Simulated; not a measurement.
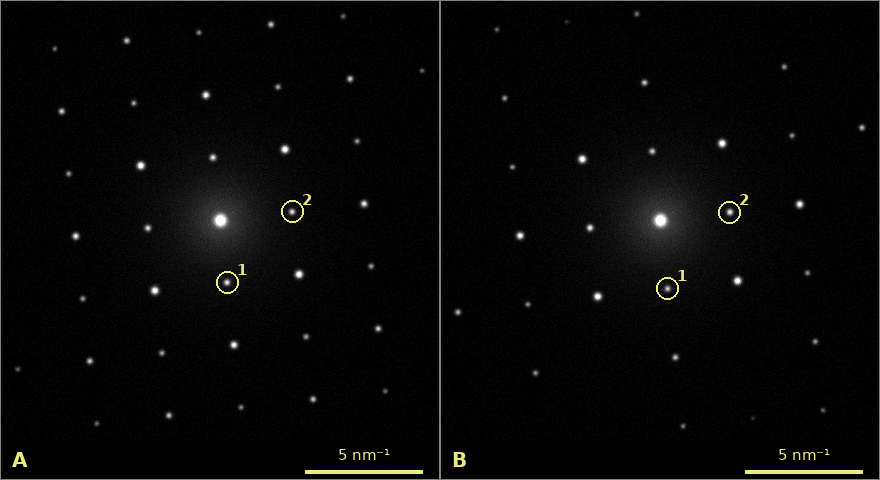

Kinematic electron diffraction patterns (120 kV, B = 0.5 Å², same scale) along [1-10] of the run's own cell, for the start and the end of one relaxation of Cd2As with DFT PBE, scalar-relativistic, plane waves, PAW. k mesh 8×8×6. The start is a generated model structure, and the relaxation ends in the nearest stationary point of its symmetry, not necessarily the ground state. Spot 1 is 0 0 -2 and spot 2 is 1 1 0 in both.

Start structure:

```yaml
crystal:
  lattice:
    - [4.66737, 0.00000, 0.00000]
    - [0.00000, 4.66737, 0.00000]
    - [0.00000, 0.00000, 6.71922]
  atoms:
    - { symbol: Cd, position: [0.00000, 0.50000, 0.20300] }
    - { symbol: Cd, position: [0.00000, 0.50000, 0.70300] }
    - { symbol: Cd, position: [0.50000, 0.00000, 0.29700] }
    - { symbol: Cd, position: [0.50000, 0.00000, 0.79700] }
    - { symbol: As, position: [0.00000, 0.00000, 0.00000] }
    - { symbol: As, position: [0.50000, 0.50000, 0.50000] }
```

Question: Which pattern belongs to the start structure, and which to the relaxed one?

Answer: B is the start: its cell gives d(1) = 3.360 Å, d(2) = 3.300 Å and an angle of 90.0°. A is the relaxed structure, with d(1) = 3.694 Å (+10.0 %), d(2) = 3.201 Å (-3.0 %) and 90.0°.

Question: Name reflections whose intensity changes strongly on relaxation.

Answer: 1 1 -4 comes into sight; 0 0 4 goes from 20 to 62 % of the strongest spot. The relaxed structure has a primitive cell 2 times smaller; the reflections that this extinguishes don't lie in this zone.

Question: What did the relaxation do to the structure and the energy?

Answer: The volume changed by +3.5 % to 25.24 Å³ an atom; with the mean shift removed, the atoms moved by up to 0.35 Å relative to the cell; the space group went from P4_2/nmc (No. 137) to I4/mmm (No. 139); the free energy fell by 45 meV an atom. Relaxed cell: a = 4.527 Å, b = 4.527 Å, c = 7.389 Å, α = 90.00°, β = 90.00°, γ = 90.00°.

The PBE cell relaxation behind this (6 atoms in its input) took 14 min on one thread of Intel Xeon at 2.5 GHz (Skylake/Cascade Lake), with a peak memory of 0.71 GiB. The command was `dft run input.yaml --threads 1 --pin off --max-ram 2560MiB --backend cpu --events-out ev --progress --plain --runs-dir out`. The host was shared, and the program was a development build.
